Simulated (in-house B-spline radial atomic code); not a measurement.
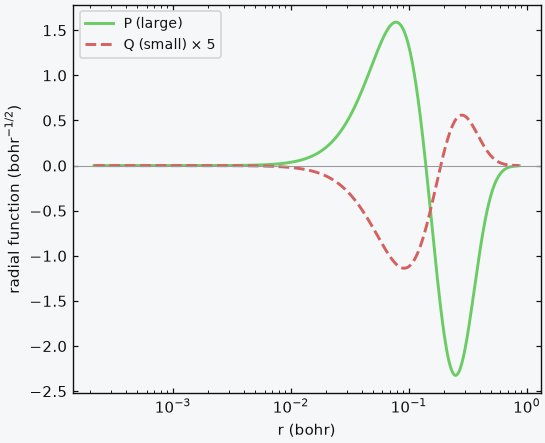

System: the Np⁸¹⁺ ion, configuration [Ne] 3s1 4d1 (open shells shared over both j by 2j + 1). All numbers are computed, not measured: Dirac-Hartree-Fock, average of configuration, Fermi nucleus, basis-set limit (an in-house B-spline radial code).

The plot shows the large and small radial components of the 4d5/2 spinor.

> What does the plot show?

The spinor has κ = −3: the large component has l = 2 and 1 radial node (r = 0.140 bohr), the small one has l = 3. The small component carries 0.59 % of the norm; ⟨r⟩ = 0.247 bohr and the eigenvalue is −5872 eV.

The calculation behind this took 0.52 s of wall time on one thread (processor not recorded).
